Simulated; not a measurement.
# NbMoS4: what a guessed cell relaxes into, part 2 of 2

Where does this trial cell of NbMoS4 go when cell and atoms are let free?

DFT PBE, scalar-relativistic, plane waves, PAW. The steps go on from the part before.

## Step 4: Relaxation on the finer mesh

The end of the coarse run is made exact in the group found at a tolerance of 0.06 Å and reduced to its primitive cell.

The input, input.yaml:

```yaml
crystal:
  lattice:
    - [0.0, 4.6806086111, 4.6806086111]
    - [4.6806086111, 0.0, 4.6806086111]
    - [4.6806086111, 4.6806086111, 0.0]
  atoms:
    - { symbol: Nb, position: [0.75, 0.75, 0.75] }
    - { symbol: Mo, position: [0.25, 0.25, 0.25], spin: 4.89 }
    - { symbol: S, position: [0.6104811262, 0.1685566214, 0.6104811262], spin: -0.21 }
    - { symbol: S, position: [0.6104811262, 0.6104811262, 0.6104811262], spin: -0.21 }
    - { symbol: S, position: [0.1685566214, 0.6104811262, 0.6104811262], spin: -0.21 }
    - { symbol: S, position: [0.6104811262, 0.6104811262, 0.1685566214], spin: -0.21 }
basis:
  ecutwfc: 420
kpoints:
  mp_grid: { grid: [8, 8, 8] }
hamiltonian:
  xc: pbe
scf:
  occupations: { method: gaussian, width: 0.1 }
output:
  forces: true
  stress: true
  eigenvalues: true
  populations: true
  write_density: true
  write_potential: true
  elf: true
  volumetric_format: npy
magnetization:
  spin_polarized: true
relax:
  adjacent_minimum: "off"
  f_tol: 0.01
  max_steps: 80
  cell: { stress_tol: 0.05 }
```

Launch:

```console
> dft run input.yaml --threads 1 --pin off --max-ram 2560MiB --backend cpu --events-out ev --progress --plain --runs-dir out
```

Log (excerpt; [...] marks lines left out):

```text
Warning: RAYON_NUM_THREADS=1 ignored (pool sized by the plan → 1); use --threads N
[...]
Pseudopotentials: kind: paw
Pseudopotential: Nb, paw, valence charge 13, recommended cutoff 420 eV (normal), Nb.paw
Pseudopotential: Mo, paw, valence charge 14, recommended cutoff 420 eV (normal), Mo.paw
Pseudopotential: S, paw, valence charge 6, recommended cutoff 420 eV (normal), S.paw
Functional definition: PBE
[...]
Crystal: 6 atoms, lattice volume = 205.086 Å³
Basis set: ecut = 420 eV, 4015 PW (Γ), exchange–correlation on 90×90×90 points (8 copies of the dense FFT grid, shifted against one another)
Bands: 35, of which v1, the nominal top of the filled ones, is band 26 counted from 1 (25 counted from 0)
Symmetry: 24 space group operations
Space group: F-43m (ITA 216), of the structure as read, at distance tolerance 5.9e-5 Å
Magnetic group: BNS 216.74 (UNI 1576), of the structure as read, at distance tolerance 5.9e-5 Å
k-points: 29 of 512 (time reversal used)
[...]
Starting moments: Σ|m| = 5.73 μB on 5 of 6 sites
[...]
WARN: The input density's exchange-correlation potential varies sharply where the density is thin. Do not read a vacuum level from v_tot or v_xc, or from such a field of the output density. On a cell that repeats whose density bears no net charge and no dipole along the vacuum's axis use [...]
--- Relaxed structure (2 steps of the walk, 2 accepted, 1 SCFs on fresh bases) ---
  F+E_penalty+E_count = -13111.66243594 eV   max|allowed force component| = 9.678e-3 eV/Å   (the final SCF, on the basis selected at the relaxed cell)
  cell:  # Å, volume = 205.2568 Å³
    - [-7.006136545231438e-35, 4.681904426740016, 4.681904426740016]
    - [4.681904426740016, -1.5923037602798719e-34, 4.681904426740016]
    - [4.681904426740016, 4.681904426740016, -2.038148813158236e-34]
  atoms:
    - { symbol: Nb, position: [0.75, 0.75, 0.75] }
    - { symbol: Mo, position: [0.25, 0.25, 0.25] }
    - { symbol: S, position: [0.6103223761399715, 0.16903287158008484, 0.6103223761399716] }
    - { symbol: S, position: [0.6103223761399715, 0.6103223761399715, 0.6103223761399715] }
    - { symbol: S, position: [0.16903287158008484, 0.6103223761399715, 0.6103223761399716] }
    - { symbol: S, position: [0.6103223761399715, 0.6103223761399715, 0.16903287158008484] }
--- Löwdin populations: 6 sites ---
  site symbol       q [e]    m [muB]
     0     Nb     12.5355     0.0435
     1     Mo     13.1905     4.7800
     2      S      6.2476    -0.2356
     3      S      6.2476    -0.2356
     4      S      6.2476    -0.2356
     5      S      6.2476    -0.2356
  spilling = 0.005557 (of n_electrons = 51.000000)
```

It took 2.7 min on 1 thread of Arm Neoverse V2, shared host; peak memory 0.63 GiB.

Relaxation path:

| step | energy from step 1 (eV/cell) | largest force component (eV/Å) | pressure (GPa) | volume (Å³) |
| --- | --- | --- | --- | --- |
| 1 | 0.0000 | 0.0308 | 0.12 | 205.09 |
| 2 | -0.0002 | 0.0097 | -0.02 | 205.26 |
| 3 | -0.0002 | 0.0097 | -0.02 | 205.26 |

Step 1 is the start. Step 3 repeats the geometry before it on a plane-wave basis chosen anew for that cell, so its energy need not be comparable with the rows above.

Lengths and angles in the start's conventional setting:

|  | before | after | change |
| --- | --- | --- | --- |
| a (Å) | 9.361 | 9.364 | 0.0 % |
| b (Å) | 9.361 | 9.364 | 0.0 % |
| c (Å) | 9.361 | 9.364 | 0.0 % |
| volume (Å³/atom) | 34.18 | 34.21 | +0.1 % |
| shortest distance (Å) | 2.262 | 2.265 | +0.1 % |
| space group (0.01 Å) | F-43m | F-43m | same |

The run keeps the 24 symmetry operations of the start, so it could not have lowered the symmetry.

Per atom:

| atom | moment in the atom's sphere (μB) | Löwdin electrons |
| --- | --- | --- |
| Nb1 | 0.01 | 12.54 |
| Mo2 | 4.45 | 13.19 |
| S3 | -0.14 | 6.25 |
| S4 | -0.14 | 6.25 |
| S5 | -0.14 | 6.25 |
| S6 | -0.14 | 6.25 |

The Löwdin counts miss 0.28 of the 51 electrons, which the atomic orbitals do not span, so they are no charges.

The maps below are laid out on this run's own conventional cell (a, b, c = 9.364, 9.364, 9.364 Å).

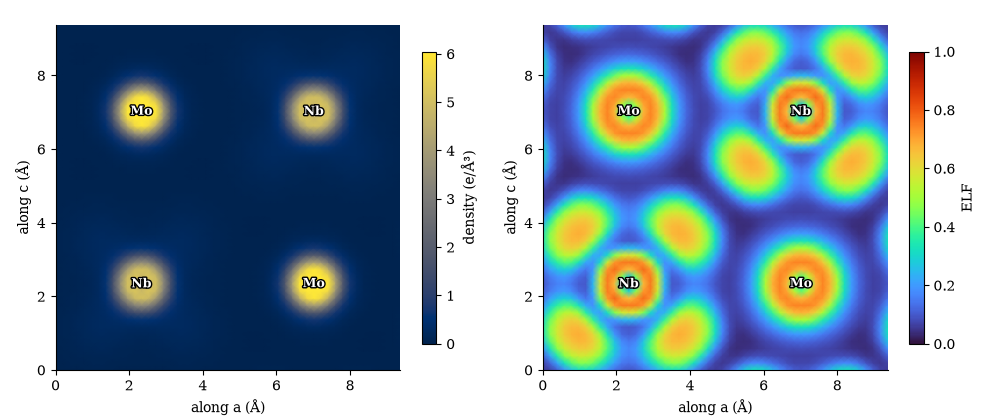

Density (left) and ELF (right) in a lattice plane of the grid's cell (edges 9.36 and 9.36 Å, at 0.250 of the third edge), which holds Nb and Mo. Only atoms in the plane are labelled. Both are smooth fields of the valence electrons: close to the nuclei they are not physical.

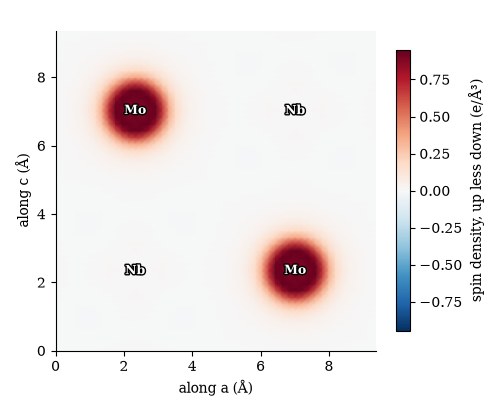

Spin density in a lattice plane of the grid's cell (edges 9.36 and 9.36 Å, at 0.250 of the third edge), which holds Nb and Mo.

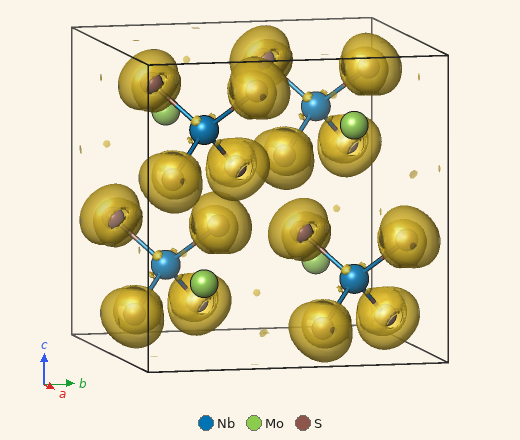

Surface of ELF = 0.83, drawn in one cell.

The highest ELF values outside the cores: 0.89 in the shell around S, 0.8 Å from S.

## Step 5: Outcome

This closing draws on all 2 parts. Changes of volume or cell count from the first structure of part 1.

| quantity | value |
| --- | --- |
| symmetry at the end (tolerance 0.05 Å) | space group F-43m (No. 216) |
| conventional cell | a = 9.364 Å, b = 9.364 Å, c = 9.364 Å, α = 90.00°, β = 90.00°, γ = 90.00° |
| volume | 34.21 Å³/atom |
| energy over the elements | +0.82 eV/atom |
| gap on the mesh | none (metal) |
| total moment | 3.90 μB/cell |

In words: The space group F-43m (No. 216) is kept, and the volume per atom grows by 40.0 % from the first guess. The formation energy is positive, so the separate elements lie lower. No finished test with a distortion of lower symmetry is shown, so the end may be a saddle point. Where forces pass 15 eV/Å atoms stand far too close, the PAW spheres overlap strongly and those numbers are rough. Other magnetic orders were not searched.
